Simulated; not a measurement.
**C10H22NiO4 (cis-Ni(mmp)2): density, localisation and related maps**

The calculation's input:

```
crystal:
  periodic: [false, false, false]
  atoms:
    - {symbol: Ni, position_ang: [0.087178, -0.087286, -0.001099]}
    - {symbol: O, position_ang: [1.849346, -0.071046, 0.388021]}
    - {symbol: C, position_ang: [2.349129, 1.175139, 0.017110]}
    - {symbol: C, position_ang: [2.291228, 1.378305, -1.507953]}
    - {symbol: C, position_ang: [3.791512, 1.285482, 0.515442]}
    - {symbol: C, position_ang: [1.478207, 2.218270, 0.729410]}
    - {symbol: O, position_ang: [0.106555, 1.823818, 0.456046]}
    - {symbol: C, position_ang: [-0.803475, 2.213883, 1.477992]}
    - {symbol: H, position_ang: [2.814674, 0.541171, -1.993198]}
    - {symbol: H, position_ang: [1.244190, 1.359612, -1.854948]}
    - {symbol: H, position_ang: [2.752895, 2.329043, -1.826245]}
    - {symbol: H, position_ang: [4.399114, 0.520203, 0.010037]}
    - {symbol: H, position_ang: [3.828811, 1.085094, 1.597128]}
    - {symbol: H, position_ang: [4.228663, 2.276904, 0.310831]}
    - {symbol: H, position_ang: [1.611242, 3.263262, 0.393268]}
    - {symbol: H, position_ang: [1.646884, 2.146545, 1.818386]}
    - {symbol: H, position_ang: [-1.796425, 1.839620, 1.196119]}
    - {symbol: H, position_ang: [-0.825259, 3.314044, 1.562513]}
    - {symbol: H, position_ang: [-0.510616, 1.773963, 2.447360]}
    - {symbol: O, position_ang: [0.066023, -1.845530, -0.407359]}
    - {symbol: C, position_ang: [-1.176576, -2.348261, -0.028483]}
    - {symbol: C, position_ang: [-1.364099, -2.304736, 1.499066]}
    - {symbol: C, position_ang: [-1.292857, -3.785766, -0.539386]}
    - {symbol: C, position_ang: [-2.226476, -1.470113, -0.721744]}
    - {symbol: O, position_ang: [-1.828374, -0.101306, -0.439498]}
    - {symbol: C, position_ang: [-2.227599, 0.818423, -1.449158]}
    - {symbol: H, position_ang: [-0.522231, -2.833003, 1.970702]}
    - {symbol: H, position_ang: [-1.341447, -1.261045, 1.855790]}
    - {symbol: H, position_ang: [-2.311704, -2.769133, 1.822686]}
    - {symbol: H, position_ang: [-0.522849, -4.398536, -0.047587]}
    - {symbol: H, position_ang: [-1.103501, -3.812881, -1.623361]}
    - {symbol: H, position_ang: [-2.282412, -4.224342, -0.328865]}
    - {symbol: H, position_ang: [-3.268038, -1.605763, -0.376129]}
    - {symbol: H, position_ang: [-2.166068, -1.628541, -1.812939]}
    - {symbol: H, position_ang: [-1.849958, 1.808474, -1.161645]}
    - {symbol: H, position_ang: [-3.328501, 0.841669, -1.522918]}
    - {symbol: H, position_ang: [-1.797186, 0.534343, -2.425379]}
basis:
  gaussian: {orbitals: def2-TZVP, fitting: {mean_field: def2-universal-jkfit}, initial_orbitals: start.molden}
hamiltonian: {xc: pbe0, dispersion: d4}
scf: {omitted_lower_state_checks: [starts]}
output: {orbitals: {seedname: orbitals}}
```

Launched as:

```sh
dft run in.yaml --threads 2 --pin off --events-out ev --progress --plain --max-ram 22528MiB --backend cuda --devices 0, --max-vram 18GiB
```

Geometry: r2SCAN-D4/def2-SVP.

Level of theory: RKS PBE0-D4/def2-TZVP.

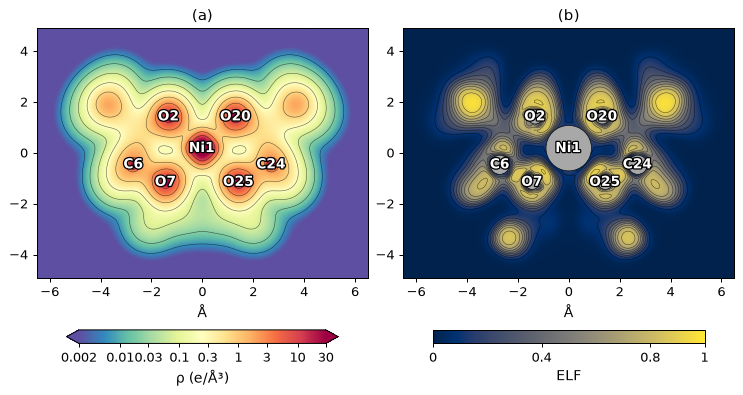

Figure 1. (a) total electron density; (b) electron localisation function on the plane of atoms O7, Ni1 and O25. Grey discs cover the atomic cores in the ELF map.

**What does the map show?**

The section cuts through Ni, O and C sites.
Ni–O (1.80 Å): ρ at the midpoint is about 0.86 e/Å³; the ELF peaks at about 0.85 in the valence shell of O, 0.6 Å from its nucleus, and is about 0.30 at the midpoint.
C–O (1.45 Å): ρ is about 1.9 e/Å³ halfway, with its minimum of 1.6 e/Å³ about 0.5 Å from C; the ELF peaks at about 0.85 between the atoms (a shared but strongly polarised pair).
Ni–O (1.97 Å): ρ at the midpoint is about 0.51 e/Å³; the ELF peaks at about 0.90 in the valence shell of O, 0.6 Å from its nucleus, and is about 0.15 at the midpoint.

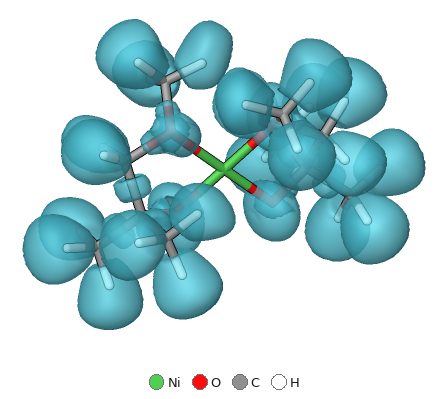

Figure 2. Isosurface of the ELF at 0.75 (cyan), seen at a tilt. Only the valence region is drawn (cores and ρ < 0.01 e/Å³ removed).

**Identify the bonds, lone pairs and shells in this picture.**

The ELF exceeds this value in six regions between bonded C–C atoms (shared pairs), 22 regions around hydrogen nuclei and four regions on O in which the atom's valence shell and bonds are merged. Along the contacts the grid gives the following. C–O (1.39 Å): the ELF peaks at about 0.85 between the atoms, as expected for a shared but strongly polarised pair. C–C (1.53 Å): the ELF peaks at about 0.95 between the atoms; a shared electron pair.

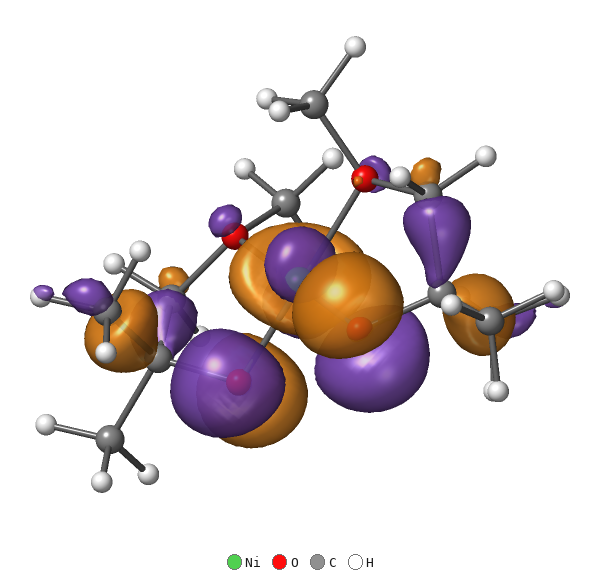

Figure 3. The HOMO at ±0.08 Å⁻³ᐟ² (orange and purple are the two phases), seen at a tilt.

**What is the character of this orbital?**

Its weight (Hirshfeld) is mainly on Ni1 (about 35 %), O2 (about 25 %) and O20 (about 25 %). Its energy is −5.61 eV.

Run time: the PBE0-D4/def2-TZVP single point behind this (37 atoms in its input) needed 3.9 s on one NVIDIA H100 GPU, with 2 threads of AMD EPYC 7R13. The host and GPU were shared, so the time is rough. The program was a development build.
